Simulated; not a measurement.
# CH₅FSi···H₂O: what the fields show

The calculation's input:

```
crystal:
  periodic: [false, false, false]
  atoms:
    - {symbol: Si, position_ang: [-0.563348, 0.056633, -1.080429]}
    - {symbol: O, position_ang: [1.342732, 1.201287, 1.528365]}
    - {symbol: H, position_ang: [-1.000910, -0.425682, -2.415159]}
    - {symbol: H, position_ang: [-1.387713, 1.222394, -0.677507]}
    - {symbol: C, position_ang: [-0.570159, -1.285398, 0.189827]}
    - {symbol: H, position_ang: [1.623841, 1.178344, 0.607985]}
    - {symbol: F, position_ang: [0.947162, 0.601707, -1.279452]}
    - {symbol: H, position_ang: [1.339452, 2.129954, 1.768761]}
    - {symbol: H, position_ang: [0.051143, -2.127985, -0.121997]}
    - {symbol: H, position_ang: [-1.589393, -1.652591, 0.340509]}
    - {symbol: H, position_ang: [-0.192707, -0.898662, 1.138998]}
basis:
  gaussian: {orbitals: def2-TZVPP}
hamiltonian: {xc: pbe0, dispersion: d4}
output: {orbitals: {seedname: orbitals}}
```

Launched as:

```sh
dft run in.yaml --threads 4 --pin off --events-out ev --progress --plain --max-ram 9574MiB
```

The product side of a reaction path; geometry: PBE0-D4/def2-TZVP.

Theory: RKS PBE0-D4/def2-TZVPP.

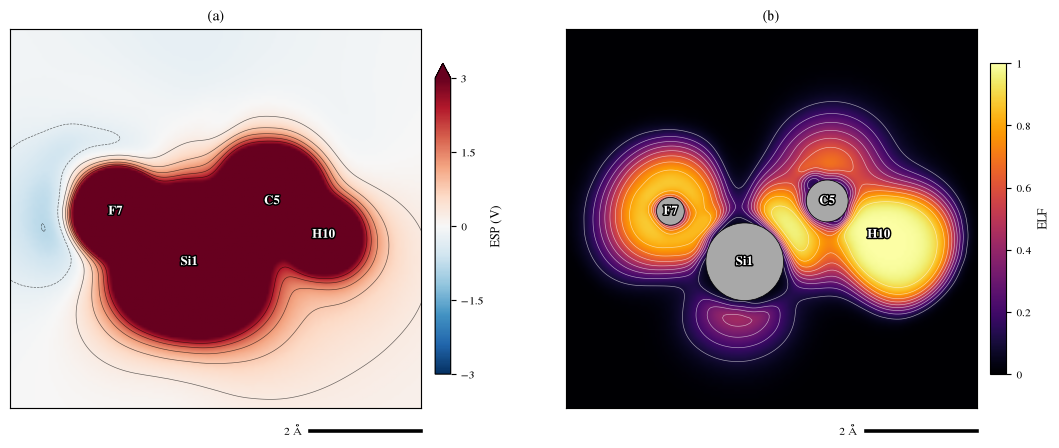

Figure 1. (a) electrostatic potential; (b) ELF on the plane of atoms C5, Si1 and F7. Grey discs cover the atomic cores in the ELF map.

**Describe what can be read from this map.**

- The plane passes through Si, C, F and H nuclei.
- Si–F (1.62 Å): the ELF peaks at about 0.85 in the valence shell of F, 0.6 Å from its nucleus, and is about 0.45 at the midpoint.
- C–Si (1.85 Å): the ELF peaks at about 0.95 between the atoms, as expected for a covalent bond.
- C–H (1.09 Å): the ELF climbs to about 1 towards the hydrogen, as it does in any bond to H; an ordinary covalent bond to hydrogen.
- The ELF also peaks beside F7, away from the bonds: lone-pair regions.
- Outside the dense part of the complex the potential is most negative (−0.8 V) near F7.

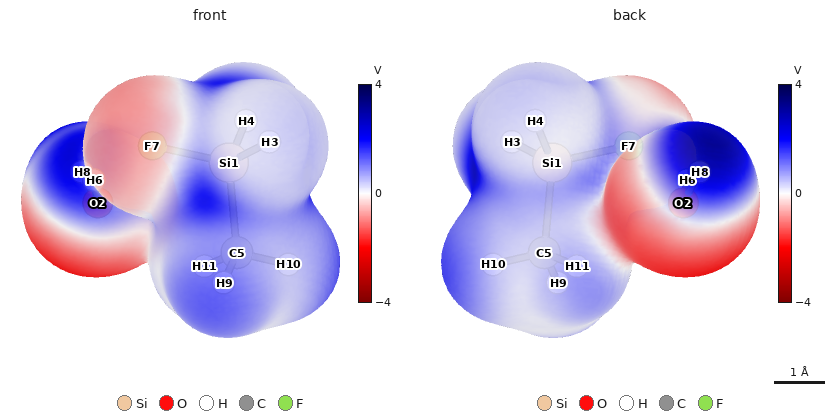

Figure 2. The electrostatic potential painted on the density surface at 0.004 e/bohr³, seen from the front and from behind; red is negative and blue positive.

**Which sites attract a positive test charge, and which a negative one?**

A positive charge is drawn to the negative regions and a negative charge to the positive ones. The most negative region (about −1.8 V) lies over O2, the most positive (about +3.1 V) over H8. O2 is a likely acceptor of a hydrogen bond.

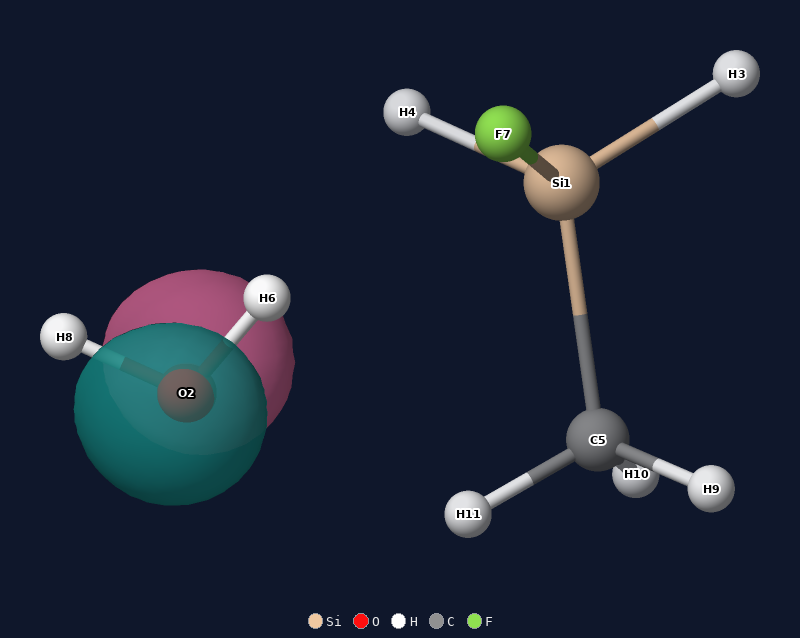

Figure 3. The HOMO at ±0.3 Å⁻³ᐟ² (teal and pink are the two phases), seen at a tilt.

**What is the character of this orbital?**

Its weight (Hirshfeld) is mainly on O2 (about 85 %) and H8 (about 5 %); largely a lone pair of O2. Its energy is −8.87 eV.

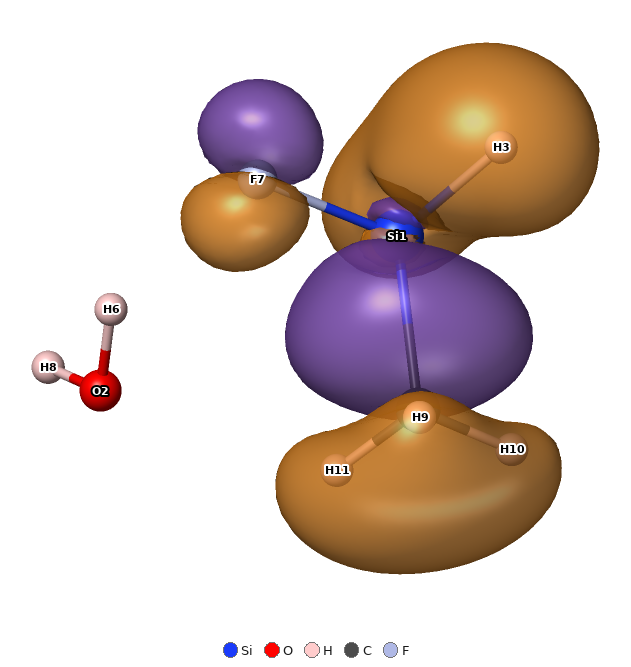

Figure 4. The HOMO−1 at ±0.08 Å⁻³ᐟ² (orange and purple are the two phases), seen at a tilt.

**Where does this orbital lie, and at what energy?**

By Hirshfeld shares it lies mainly on C5 (about 35 %), Si1 (about 25 %), H3 (about 10 %) and F7 (about 10 %). Its energy is −9.19 eV.

Time and hardware: the PBE0-D4/def2-TZVPP run behind this (11 atoms in its input) needed 2 s of wall time on 4 threads of Arm Neoverse V1. The host was shared, so the time is rough. The program was a development build.
